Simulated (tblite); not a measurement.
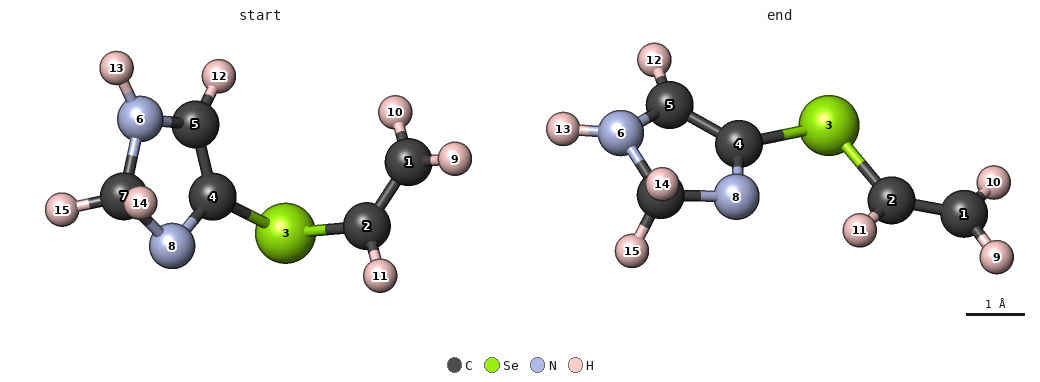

The structure of C$_{5}$H$_{7}$N$_{2}$Se (multiplicity 2) before (left) and after (right) a relaxation, at one scale.

A ball-and-stick model, seen at a tilt.

All numbers below come from GFN2-xTB geometry optimisation, gas phase in tblite 0.8.0. 

**Summarise the run.**

Over 152 geometry steps the energy falls by 0.888 eV. Se3 moves most after the best rigid fit: 2.02 Å. By element the largest moves are Se 2.02 Å, H 1.88 Å, N 1.21 Å, C 1.12 Å. Among the contacts that change: C4–N8 1.424 → 1.318 Å, C4–C5 1.310 → 1.392 Å, C5–N6 1.415 → 1.366 Å, N6–H13 1.050 → 1.005 Å. Bond angles that change, for instance: Se3–C2–H11 119.4° → 110.8°, C2–Se3–C4 91.1° → 97.1°, C1–C2–H11 119.2° → 124.8°. Among other motions, torsion angles change about Se3–C4 by about 90°, C2–Se3 by about 90°. Cost: 1.1 s on 1 thread of Arm Neoverse V1, with other jobs on the host.
